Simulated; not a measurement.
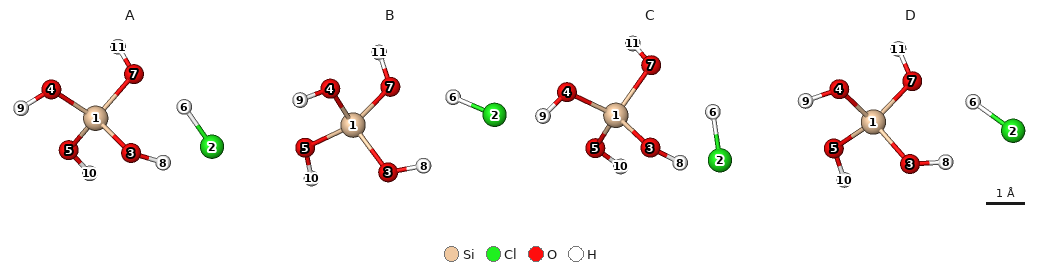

4 geometries from one relaxation of SiH$_{5}$O$_{4}$Cl, in shuffled order. A ball-and-stick model, seen at a tilt.

The run was meant to prepare an end point of a later path (reaction) calculation, from a guessed geometry; whether the relaxed structure still is that end point isn't judged here.

These are results of RKS PBE0/def2-SVP, not measurements. (no spin polarisation; force threshold 0.03 eV/Å; at most 50 steps)

Question: Order the frames from highest to lowest energy.

Answer: C, A, D, B. They are steps 0, 11, 21, 33, at +24.4 kJ/mol, +9.02 kJ/mol, +4.28 kJ/mol relative to the last. The atom that moves furthest after the best rigid fit is Cl2 (2.03 Å). Largest moves by element: Cl 2.03 Å, H 1.35 Å, O 1.13 Å, Si 0.43 Å. Near-neighbour distances that change, for instance: Si1–O7 1.722 → 1.676 Å, Cl2–H6 1.314 → 1.321 Å, Si1–O5 1.649 → 1.643 Å, O3–H8 0.963 → 0.969 Å. Bond angles that change, for instance: O3–Si1–O4 110.1° → 117.8°, O3–Si1–O5 113.9° → 107.8°, O5–Si1–O7 110.4° → 114.5°. Among other motions, groups turn about Si1–O3 by about 95°, Si1–O7 by about 25°. After 28 accepted moves (33 points after the start) the energy has fallen by 24.4 kJ/mol. The largest force component goes from 1.4 to 0.018 eV/Å. The line search rejected the trial steps at points 4, 12, 16, 24, 30 of the run, counted from 0.

Limits of the set-up: the start holds two separate molecules, 2.3 Å apart at their closest, whose relative position is a soft coordinate and is computed without a dispersion correction.

Run time: the PBE0/def2-SVP relaxation behind this (11 atoms in its input) took 62 s of wall time on 2 threads of Intel Xeon 6975P-C (Granite Rapids), with a peak memory of 0.3 GiB. The command was `dft run input.yaml --threads 2 --pin off --max-ram 3072MiB --backend cpu --events-out ev --progress --plain --runs-dir out`. The host was shared with other jobs. The program was a development build.
